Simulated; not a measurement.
**Relaxing MgF2(100) slab (72 atoms)**

How does MgF2(100) slab (72 atoms) relax, and what do bonds, charges and levels look like afterwards?

Calculated with an electronic-structure code; Kohn-Sham DFT, PBE, PAW (set soft_2), plane waves.

**1. The structure**

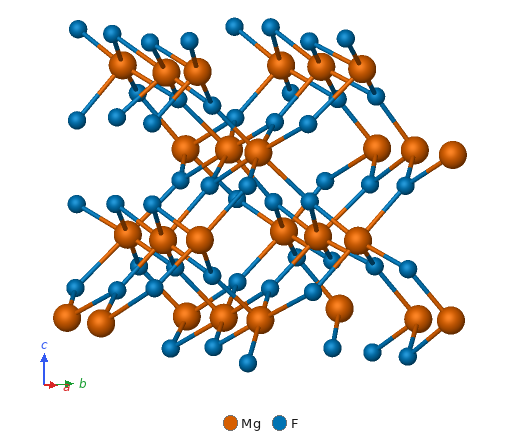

Start, viewed from the side, with the c axis up; magnesium orange, fluorine blue. Some periodic images of atoms are drawn too.

The cell holds 72 atoms: 24 Mg and 48 F. Cell: a = 9.156 Å, b = 9.242 Å, c = 18.752 Å, α = 90.0°, β = 90.0°, γ = 90.0°. It derives from MgF2 (rutile). Rutile MgF2 (cell 4.621, 4.621, 3.052, 90, 90, 90), (100) slab of 2 repeat layers, 3 x 2 surface cells, 10 Å of vacuum; atoms within 2.77 Å of the bottom held; every coordinate displaced by a Gaussian of 0.07 Å. Vacuum lies along c.

What the set-up can't give: Only the Γ point is sampled, in a cell whose shortest periodic width is 9 Å.

**2. Single point at the start**

The forces at the start show how far the geometry lies from a minimum of this functional.

The input, input.yaml:

```yaml
crystal:
  lattice:
    - [9.156, 0.0, 0.0]
    - [0.0, 9.242, 0.0]
    - [0.0, 0.0, 18.75217]
  atoms:
    - { symbol: Mg, position: [0.00838, 0.49837, 0.31221] }
    - { symbol: Mg, position: [0.16977, 0.2557, 0.43635] }
    - { symbol: F, position: [0.00612, 0.34844, 0.38659] }
    - { symbol: F, position: [0.00577, 0.15218, 0.47898] }
    - { symbol: F, position: [0.16934, 0.09071, 0.35929] }
    - { symbol: F, position: [0.16111, 0.3941, 0.2686] }
    - { symbol: Mg, position: [0.00893, 0.49428, 0.55742] }
    - { symbol: Mg, position: [0.16497, 0.24141, 0.68469] }
    - { symbol: F, position: [0.0046, 0.34534, 0.6406] }
    - { symbol: F, position: [0.00063, 0.15843, 0.73525] }
    - { symbol: F, position: [0.16877, 0.09593, 0.60493] }
    - { symbol: F, position: [0.17539, 0.41977, 0.51515] }
    - { symbol: Mg, position: [0.32996, 0.502, 0.3159] }
    - { symbol: Mg, position: [0.50719, 0.24858, 0.43439] }
    - { symbol: F, position: [0.33098, 0.34874, 0.39058] }
    - { symbol: F, position: [0.33575, 0.1583, 0.48499] }
    - { symbol: F, position: [0.51207, 0.10226, 0.3618] }
    - { symbol: F, position: [0.50496, 0.40845, 0.27652] }
    - { symbol: Mg, position: [0.34747, 0.51244, 0.56249] }
    - { symbol: Mg, position: [0.51104, 0.25751, 0.67979] }
    - { symbol: F, position: [0.3367, 0.35606, 0.63736] }
    - { symbol: F, position: [0.33626, 0.14825, 0.73418] }
    - { symbol: F, position: [0.49501, 0.10735, 0.61501] }
    - { symbol: F, position: [0.4964, 0.39914, 0.51308] }
    - { symbol: Mg, position: [0.64654, 0.50614, 0.31781] }
    - { symbol: Mg, position: [0.83826, 0.2481, 0.44031] }
    - { symbol: F, position: [0.66542, 0.34793, 0.3841] }
    - { symbol: F, position: [0.67574, 0.15552, 0.49014] }
    - { symbol: F, position: [0.84768, 0.10206, 0.37063] }
    - { symbol: F, position: [0.82639, 0.40394, 0.25845] }
    - { symbol: Mg, position: [0.65824, 0.49578, 0.56376] }
    - { symbol: Mg, position: [0.82366, 0.24624, 0.6865] }
    - { symbol: F, position: [0.65841, 0.35029, 0.63346] }
    - { symbol: F, position: [0.66759, 0.15087, 0.72748] }
    - { symbol: F, position: [0.82879, 0.10159, 0.61198] }
    - { symbol: F, position: [0.82033, 0.40527, 0.5184] }
    - { symbol: Mg, position: [0.99961, 0.98328, 0.32053] }
    - { symbol: Mg, position: [0.15773, 0.75239, 0.43771] }
    - { symbol: F, position: [0.99793, 0.84887, 0.39653] }
    - { symbol: F, position: [0.00884, 0.65655, 0.48338] }
    - { symbol: F, position: [0.16415, 0.60348, 0.36463] }
    - { symbol: F, position: [0.16721, 0.90186, 0.26609] }
    - { symbol: Mg, position: [0.98766, 0.9935, 0.56292] }
    - { symbol: Mg, position: [0.16432, 0.74103, 0.68143] }
    - { symbol: F, position: [0.00621, 0.82724, 0.63775] }
    - { symbol: F, position: [0.0032, 0.65058, 0.73588] }
    - { symbol: F, position: [0.17177, 0.59367, 0.60553] }
    - { symbol: F, position: [0.14333, 0.88715, 0.51067] }
    - { symbol: Mg, position: [0.33249, 0.00737, 0.31896] }
    - { symbol: Mg, position: [0.49278, 0.7421, 0.43624] }
    - { symbol: F, position: [0.33852, 0.84131, 0.39746] }
    - { symbol: F, position: [0.33761, 0.65614, 0.48481] }
    - { symbol: F, position: [0.5015, 0.58798, 0.36119] }
    - { symbol: F, position: [0.49971, 0.9111, 0.26541] }
    - { symbol: Mg, position: [0.34178, 0.98151, 0.56138] }
    - { symbol: Mg, position: [0.51552, 0.74431, 0.68541] }
    - { symbol: F, position: [0.33843, 0.85825, 0.63444] }
    - { symbol: F, position: [0.33235, 0.64909, 0.74069] }
    - { symbol: F, position: [0.50126, 0.60295, 0.605] }
    - { symbol: F, position: [0.49453, 0.90554, 0.51178] }
    - { symbol: Mg, position: [0.66159, 0.99888, 0.31655] }
    - { symbol: Mg, position: [0.83366, 0.74866, 0.43599] }
    - { symbol: F, position: [0.67023, 0.85841, 0.39504] }
    - { symbol: F, position: [0.67526, 0.65203, 0.49133] }
    - { symbol: F, position: [0.8425, 0.60365, 0.36199] }
    - { symbol: F, position: [0.84891, 0.90018, 0.26559] }
    - { symbol: Mg, position: [0.67087, 0.98479, 0.5643] }
    - { symbol: Mg, position: [0.84649, 0.75727, 0.6877] }
    - { symbol: F, position: [0.68414, 0.85812, 0.64417] }
    - { symbol: F, position: [0.67169, 0.65176, 0.72601] }
    - { symbol: F, position: [0.82587, 0.59418, 0.60776] }
    - { symbol: F, position: [0.83634, 0.89737, 0.51562] }
kpoints:
  mp_grid: { grid: [1, 1, 1] }
hamiltonian:
  xc: pbe
scf:
  occupations: { method: fixed }
output:
  forces: true
  populations: true
  dos:
    method: { smearing: { sigma: 0.08 } }
    de: 0.1
    projected: { site_lists: { F: [F], Mg: [Mg] } }
  eigenvalues: true
```

On the command line:

```sh
$ dft run input.yaml --threads 4 --pin off --max-ram 8192MiB --backend cpu --events-out ev --progress --plain --runs-dir out
```

Numbers of over 12 decimals in the logs are rounded to 6 here.

Output:

```text
Engine: dft, aarch64-unknown-linux-gnu
Pseudopotentials: kind: paw
Pseudopotential: Mg, paw, valence charge 10, recommended cutoff 420 eV (normal), Mg.paw
Pseudopotential: F, paw, valence charge 7, recommended cutoff 420 eV (normal), F.paw
[... 5 lines on functional and potentials left out ...]
Crystal: 72 atoms, lattice volume = 1586.804 Å³
Basis set: ecut = 420 eV, 31075 PW (Γ), exchange–correlation on 128×128×256 points (8 copies of the dense FFT grid, shifted against one another)
Bands: 360, of which v1, the nominal top of the filled ones, is band 288 counted from 1 (287 counted from 0)
Symmetry: 1 space group operations
Space group: P1 (ITA 1), of the structure as read, at distance tolerance 1.2e-4 Å
k-points: 1
[... 5 lines on functional and potentials left out ...]
Initial density: superposition of atomic densities (neutral atoms: chi_scale 0, normalization atom), corrected by the library's trained network
Initial wavefunctions: pseudopotential atomic-orbital guess
Functional: x = pbe(κ = 0.804, μ = 0.219515), c = pbe(β = 0.066725)
SCF iter   1: F=—  HF=-85078.538382 eV  |F-HF|=—  |Δ(HF+E_count)|=         —  Δρ=1.32e-3  dr2=2.88e-2  ethr=1.77e-3  ⟨swp⟩=5.0  Hψ=1181  notcnv=0  defer=70
preconditioner: auto → Resta (q_TF=auto, 2.304 Å⁻¹)  ε∞=2.1  [insulator: Δε(μ)=4.764 eV  Ē_g=17.692 eV  n_scr=344 (ndim 8)  ℏωp=18.3 eV  f_vac=0.492  ε∞_Penn≈2.1  vacuum switching on, ρ_ref=2.3e-2 e/Å³]
SCF iter   2: F=—  HF=-85078.569034 eV  |F-HF|=—  |Δ(HF+E_count)|=   3.07e-2  Δρ=8.72e-4  dr2=7.61e-3  ethr=4.99e-6  ⟨swp⟩=3.0  Hψ=821  notcnv=0  defer=70
SCF iter   3: F=—  HF=-85078.569347 eV  |F-HF|=—  |Δ(HF+E_count)|=   3.13e-4  Δρ=2.90e-4  dr2=1.47e-3  ethr=1.32e-6  ⟨swp⟩=2.0  Hψ=455  notcnv=0  defer=70
SCF iter   4: F=—  HF=-85078.570291 eV  |F-HF|=—  |Δ(HF+E_count)|=   9.45e-4  Δρ=1.38e-4  dr2=3.56e-4  ethr=2.55e-7  ⟨swp⟩=2.0  Hψ=446  notcnv=0  defer=70
SCF iter   5: F=—  HF=-85078.570697 eV  |F-HF|=—  |Δ(HF+E_count)|=   4.06e-4  Δρ=5.94e-5  dr2=4.82e-5  ethr=6.19e-8  ⟨swp⟩=2.0  Hψ=446  notcnv=0  defer=70
SCF iter   6: F=—  HF=-85078.571725 eV  |F-HF|=—  |Δ(HF+E_count)|=   1.03e-3  Δρ=1.98e-5  dr2=4.85e-6  ethr=8.37e-9  ⟨swp⟩=3.0  Hψ=595  notcnv=0  defer=70
SCF iter   7: F=—  HF=-85078.571725 eV  |F-HF|=—  |Δ(HF+E_count)|=   1.88e-8  Δρ=1.08e-5  dr2=1.08e-6  ethr=8.42e-10  ⟨swp⟩=2.0  Hψ=489  notcnv=0  defer=70
SCF iter   8: F=-85078.571725 eV  HF=-85078.571725 eV  |F-HF|=4.02e-8  |Δ(HF+E_count)|=   2.34e-7  Δρ=2.57e-6  dr2=6.97e-8  ethr=1.74e-11  ⟨swp⟩=23.0  Hψ=2477  notcnv=0
SCF 1 converged in 8 iterations: F = -85078.571725 eV  dr2 = 6.97e-8
  greatest PAW one-centre occupation: 1.000 electrons in one spin orbital (limit 2), on the Mg atom at site 37 (counted from 0), in its partial waves of l = 0
SCF converged after 8 iterations
Free energy (F): -85078.571725 eV
Harris-Foulkes:  -85078.571725 eV  (|F-HF|=4.02e-8)
Internal energy: -85078.571725 eV  (E = F + TS)
E sigma→0 (E₀):  -85078.571725 eV
Fermi energy:    -1.984961 eV
--- Per-component energies (eV) ---
  E_band       = -13212.780050
  E_kinetic    = 11835.708099
  E_local      = -348703.822617  (includes V_loc(G=0)·N_el)
  E_nonlocal   = 5806.291592
  E_hartree    = 163774.580635
  E_xc         = -4565.054038
  E_vxc        = -5856.903027  (∫ρ·V_xc dr)
  E_paw        = -16650.518138  (= ΣΔE_a)
  E_vpaw       = -3843.324898  (= ΣTr[D̂ρ^β])
  E_aug_tail   = 0.099629  (compensation charges beyond the density's cutoff)
  E_ewald      = 103424.143114
  E_smearing   = -0.000000  (= −TS)
  E_closure    = 0.000000  (closes the sum)
  Σ components = -85078.571725   (vs F -85078.571725, Δ=0.00e0)
--- Forces (eV/Å), atoms counted from 1 ---
  atom   1  Mg    -1.84255127    -1.16917848    -0.37686722
  atom   2  Mg    -0.01682534    -0.15382219     0.41601015
  atom   3  F     -0.28784584     0.20359859     0.48487549
  atom   4  F      0.14739738    -0.38428783     1.24799999
  atom   5  F     -0.35371617     1.16355627     0.69183244
  atom   6  F      0.97460116     0.98970394    -0.08470197
  atom   7  Mg    -1.46877736     0.60437022     0.82628527
  atom   8  Mg     1.01422722    -0.99735676     0.26273278
  atom   9  F     -0.51311576     0.68089123    -0.38346539
  atom  10  F     -0.47150932     0.31357592    -0.05305106
  atom  11  F     -0.38824345    -0.35099861    -0.06355044
  atom  12  F      0.31905831    -1.50355870    -1.33948416
  atom  13  Mg    -0.53864012    -1.62942636    -0.33233800
  atom  14  Mg    -0.29194089     0.45467414     0.97509451
[...]
atom  71  F      0.73142058     0.51581544     0.50283971
  atom  72  F     -0.63033235    -0.28458144    -0.18500563
  max |Σ_I F_I| component: 2.63e-4 eV/Å
--- Band table (eV) ---
  k-point 0: bands = ["-75.2865", "-75.2181", "-75.1409", "-75.1230", [... 344 levels ...], "9.9043", "9.9795", "10.0216", "10.2600", "10.3317", "10.3886", "10.4435", "10.5180", "10.5223", "10.5961", "10.6248", "10.7107"]
--- Löwdin populations: 72 sites ---
  site symbol       q [e]
     0     Mg      8.3172
     1     Mg      8.3437
     2      F      7.7812
[...]
71      F      7.7807
  spilling = 0.004438 (of n_electrons = 576.000000)
```

Run time: 21 s. Hardware: 4 threads of Arm Neoverse V1, shared host; peak memory 1.8 GiB; 80 s of CPU time.

The run gave:

| Item | Value |
| --- | --- |
| free energy | -85078.5717 eV |
| free energy per atom | -1181.6468 eV/atom |
| SCF cycles | 8 |
| r.m.s. force component | 1.03 eV/Å |
| longest force | 5.702 eV/Å |
| Fermi energy | -1.985 eV |
| gap (highest filled to lowest empty level) | 4.9 eV |
| spilling of the projection | 0.004438 |

The r.m.s. force component of 1.0 eV/Å sets the starting point.

Neighbours are counted within 2.58 Å (F-Mg).

Length of the force by element and coordination:

```tsv
element	coordination	atoms	mean length of the force (eV/Å)	spread	least	most
F	all	48	1.30	0.712	0.455	3.90
F	2	12	1.27	0.616	0.569	2.87
F	3	36	1.31	0.741	0.455	3.90
Mg	all	24	2.01	1.05	0.444	5.70
Mg	5	12	2.39	1.16	0.956	5.70
Mg	6	12	1.63	0.756	0.444	3.51
```

**3. Relaxation**

With the cell held, the atoms are moved downhill towards a nearby minimum.

input.yaml, the sections that differ from step 2:

```yaml
output:
  forces: true
relax:
  f_tol: 0.03
  max_steps: 200
  constraints:
    - { sites: [0, 2, 4, 5, 12, 14, 16, 17, 24, 26, 28, 29, 36, 38, 40, 41, 48, 50, 52, 53, 60, 62, 64, 65], fix: xyz }
# crystal, kpoints, hamiltonian, scf: as in step 2
```

Output:

```text
[...]
Crystal: 72 atoms, lattice volume = 1586.804 Å³
Basis set: ecut = 420 eV, 31075 PW (Γ), exchange–correlation on 128×128×256 points (8 copies of the dense FFT grid, shifted against one another)
Bands: 360, of which v1, the nominal top of the filled ones, is band 288 counted from 1 (287 counted from 0)
Symmetry: 1 space group operations
[...]
k-points: 1
[...]
SCF iter   1: F=—  HF=-85078.538786 eV  |F-HF|=—  |Δ(HF+E_count)|=         —  Δρ=1.33e-3  dr2=2.92e-2  ethr=1.77e-3  ⟨swp⟩=5.0  Hψ=1116  notcnv=0  defer=70
[...]
SCF iter   6: F=-85078.571722 eV  HF=-85078.571725 eV  |F-HF|=2.75e-6  |Δ(HF+E_count)|=   4.15e-5  Δρ=2.08e-5  dr2=5.50e-6  ethr=3.91e-9  ⟨swp⟩=5.0  Hψ=1099  notcnv=0
SCF 1 converged in 6 iterations: F = -85078.571722 eV  dr2 = 5.50e-6
[...]
relax step   1: F+E_penalty+E_count = -85078.57172237 eV  Δ(F+E_penalty+E_count) = +0.000e0 eV  max|allowed force component| = 2.919e0 eV/Å  Δτ_max = 0.0000 Å  (6 SCF iters, dr2 threshold 2.25e-5 eV, accepted)
[...]
relax step   2: F+E_penalty+E_count = -85081.30044927 eV  Δ(F+E_penalty+E_count) = -2.729e0 eV  max|allowed force component| = 1.885e0 eV/Å  Δτ_max = 0.1918 Å  (5 SCF iters, dr2 threshold 1.00e-4 eV, accepted)
[...]
relax step   3: F+E_penalty+E_count = -85083.27667000 eV  Δ(F+E_penalty+E_count) = -1.976e0 eV  max|allowed force component| = 4.367e-1 eV/Å  Δτ_max = 0.2000 Å  (5 SCF iters, dr2 threshold 1.00e-4 eV, accepted)
relax step   4: F+E_penalty+E_count = -85083.43292621 eV  Δ(F+E_penalty+E_count) = -1.563e-1 eV  max|allowed force component| = 5.136e-2 eV/Å  Δτ_max = 0.1448 Å  (6 SCF iters, dr2 threshold 1.19e-5 eV, accepted)
[...]
relax step   5: F+E_penalty+E_count = -85083.43486840 eV  Δ(F+E_penalty+E_count) = -1.942e-3 eV  max|allowed force component| = 1.374e-2 eV/Å  Δτ_max = 0.0138 Å  (7 SCF iters, accepted)
SCF converged after 7 iterations
Free energy (F): -85083.434868 eV
[...]
Internal energy: -85083.434868 eV  (E = F + TS)
E sigma→0 (E₀):  -85083.434868 eV
Fermi energy:    -1.891254 eV
[...]
--- Forces (eV/Å), atoms counted from 1 ---
  atom   1  Mg    -1.81576964    -1.00991791    -0.44359162
  atom   2  Mg     0.00016221    -0.00116329    -0.00835336
  atom   3  F     -0.13877743    -0.12690210     0.72768472
  atom   4  F     -0.00003440    -0.00209066     0.00510516
  atom   5  F     -0.48025559     1.25468883     0.95527071
  atom   6  F      0.95187622     0.97253581    -0.06482889
  atom   7  Mg    -0.00037915     0.00092317    -0.01185305
  atom   8  Mg    -0.00023166     0.00148826    -0.00956415
  atom   9  F      0.00008102    -0.00030841     0.00866501
  atom  10  F     -0.00034149    -0.00168195     0.00355877
  atom  11  F     -0.00062838     0.00233975     0.00674453
  atom  12  F     -0.00027265     0.00288040     0.00687006
  atom  13  Mg    -0.40452493    -1.45509599    -0.32049842
  atom  14  Mg     0.00012188     0.00053139    -0.00872635
[...]
atom  71  F      0.00076741     0.00356992     0.00619213
  atom  72  F     -0.00064830     0.00176242     0.00573875
  max |Σ_I F_I| component: 1.21e-4 eV/Å
--- Relaxed structure (5 steps of the walk, 5 accepted, 0 SCFs on fresh bases) ---
  F+E_penalty+E_count = -85083.43486840 eV   max|allowed force component| = 1.374e-2 eV/Å
  atoms:
    - { symbol: Mg, position: [0.00838, 0.49837, 0.312210] }
    - { symbol: Mg, position: [0.166447, 0.249128, 0.438954] }
    - { symbol: F, position: [0.00612, 0.348440, 0.386590] }
    - { symbol: F, position: [0.0030139, 0.153510, 0.490405] }
[...]
- { symbol: F, position: [0.834816, 0.898077, 0.521186] }
```

Run time: 47 s. Hardware: 4 threads; peak memory 1.6 GiB; 3 min of CPU time.

Relaxation path:

```tsv
step	energy less that of the first step (eV)	largest force component, free atoms (eV/Å)
1	0.0000	2.9190
2	-2.7287	1.8855
3	-4.7049	0.4367
4	-4.8612	0.0514
5	-4.8631	0.0137
```

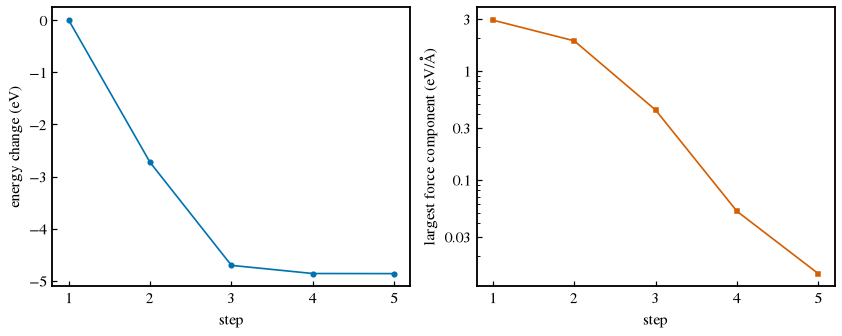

Energy and largest force along the relaxation.

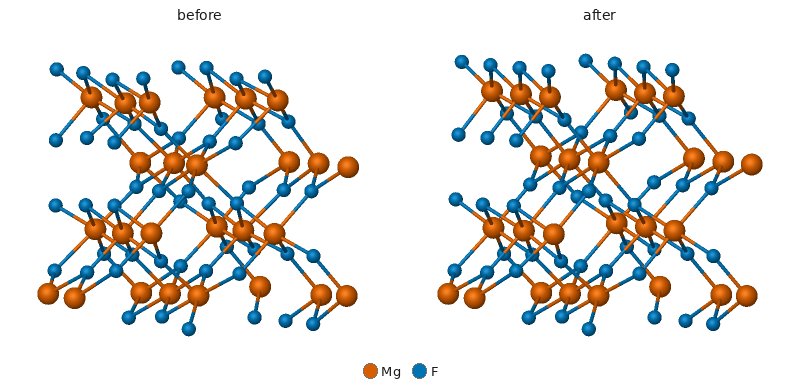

Before and after, at one scale.

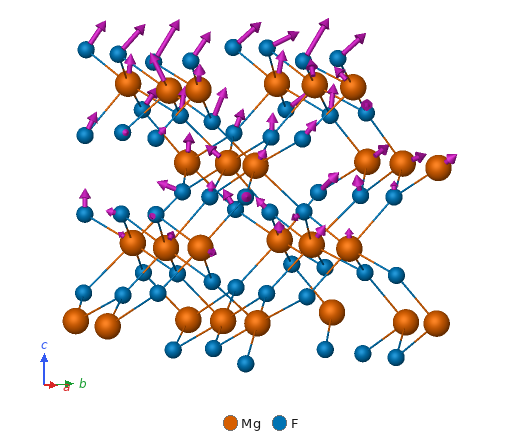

Displacements in the relaxation, exaggerated; the longest in the cell stands for 0.50 Å. Some periodic images of atoms are drawn too.

The atoms that moved most (Å):

```tsv
atom	dx	dy	dz	length
F70	-0.025	0.270	0.415	0.496
F34	0.012	0.258	0.410	0.485
F45	-0.033	0.336	0.224	0.405
F22	-0.005	0.270	0.279	0.388
F46	-0.012	0.280	0.231	0.363
Mg20	-0.080	-0.138	0.316	0.354
F33	0.097	0.099	0.320	0.349
F58	0.032	0.299	0.145	0.334
```

The relaxation changed the energy by -67.5 meV/atom, and atoms moved by 0.20 Å r.m.s., 0.50 Å at most.

**4. Local order after relaxation**

Bonds before and after, by the cutoffs listed below:

```tsv
pair	bonds before	bonds after	mean before (Å)	mean after (Å)	spread before (Å)	spread after (Å)
F-Mg	132	132	1.992	2.001	0.102	0.068
```

Normalised to the volume that the atoms fill. Pair distribution functions g(r), in bins of 0.2 Å:

```tsv
r (Å)	total	F-F	F-Mg	Mg-Mg
1.70	0.10	0.00	0.21	0.00
1.90	1.92	0.00	4.32	0.00
2.10	2.72	0.00	6.11	0.00
2.30	0.09	0.06	0.13	0.00
2.50	0.27	0.61	0.00	0.00
2.70	0.88	1.98	0.00	0.00
2.90	1.89	4.17	0.00	0.31
3.10	1.14	1.82	0.00	2.94
3.30	0.27	0.51	0.06	0.12
3.50	0.75	0.45	1.08	0.63
3.70	1.83	0.05	2.44	6.46
3.90	0.40	0.57	0.34	0.00
4.10	0.91	0.66	1.39	0.00
4.30	0.41	0.05	0.87	0.00
4.50	0.72	0.82	0.63	0.69
4.70	2.08	1.20	3.18	1.25
4.90	0.61	0.89	0.42	0.22
5.10	1.09	2.46	0.00	0.00
5.30	0.34	0.73	0.03	0.05
5.50	1.23	0.95	1.22	2.40
5.70	0.93	0.82	0.39	3.52
5.90	0.88	0.36	1.59	0.08
6.10	0.80	0.65	0.98	0.74
6.30	0.12	0.05	0.21	0.07
6.50	0.57	0.70	0.54	0.21
6.70	0.67	1.22	0.16	0.50
6.90	0.71	0.37	1.23	0.00
7.10	1.21	1.02	1.67	0.13
```

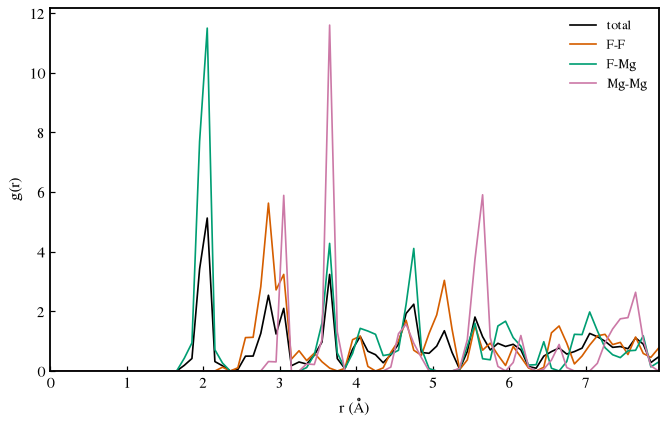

Pair distribution functions.

Bonds by pair of elements; cutoffs follow the first minimum of g(r), held within bounds set by covalent radii, and pairs that aren't listed don't count as bonded:

```tsv
pair A-B	cutoff (Å)	bonds	mean length (Å)	spread (Å)	shortest (Å)	B about A	A about B
F-Mg	2.58	132	2.00	0.068	1.73	2.75	5.5
```

How many atoms have how many bonded neighbours:

```tsv
element	mean	2	3	5	6
F	2.75	12	36	0	0
Mg	5.5	0	0	12	12
```

Bond angles, per cent of each kind in bins of 5°:

```tsv
angle (°)	F-Mg-F	Mg-F-Mg
70–75	0.3	0.0
75–80	6.7	0.0
80–85	9.0	0.0
85–90	19.3	0.0
90–95	22.7	0.8
95–100	13.7	28.3
100–105	5.7	5.0
105–110	2.7	5.8
110–115	0.0	0.0
115–120	0.0	0.0
120–125	0.0	1.7
125–130	0.0	15.0
130–135	0.0	41.7
135–140	0.0	1.7
140–145	0.0	0.0
145–150	0.0	0.0
150–155	0.0	0.0
155–160	0.0	0.0
160–165	0.0	0.0
165–170	4.7	0.0
170–175	3.0	0.0
175–180	12.3	0.0
```

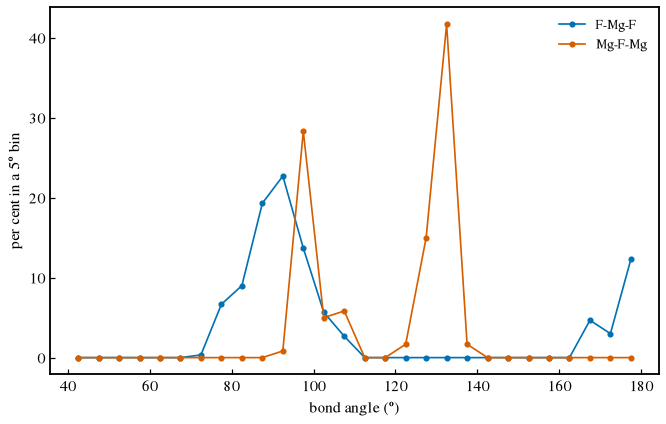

Distributions of the most common bond angles.

Bond angles (no mean is given where the spread exceeds 20°):

```tsv
angle	count	mean (°)	spread (°)
F-Mg-F	300	-	-
Mg-F-Mg	120	118	15.4
```

Bond length by coordination (bonds to H left out):

```tsv
element	coordination	atoms	mean bond length (Å)
F	2	12	1.96
F	3	36	2.01
Mg	5	12	1.99
Mg	6	12	2.01
```

First main peaks of g(r), for some of the pairs, lie near 2.88 Å (F-F) and 2.00 Å (F-Mg). With the cutoffs above, 75 % of F atoms have 3 and 50 % of Mg atoms have 5 and as many 6 bonded neighbours. Bonds at F atoms with 2 neighbours average 1.96 Å, against 2.01 Å at those with 3.

(Part 1 of 2 ends here.)

[Logs are printed without paths, hosts, clocks, repeated set-up lines and the standing remarks that a program may print on its own settings, such as how far it seeks lower states.]

[Hosts, paths, dates, database ids (printed as entryN), source tags and the programs' standing remarks are cut or masked in the printed files.]
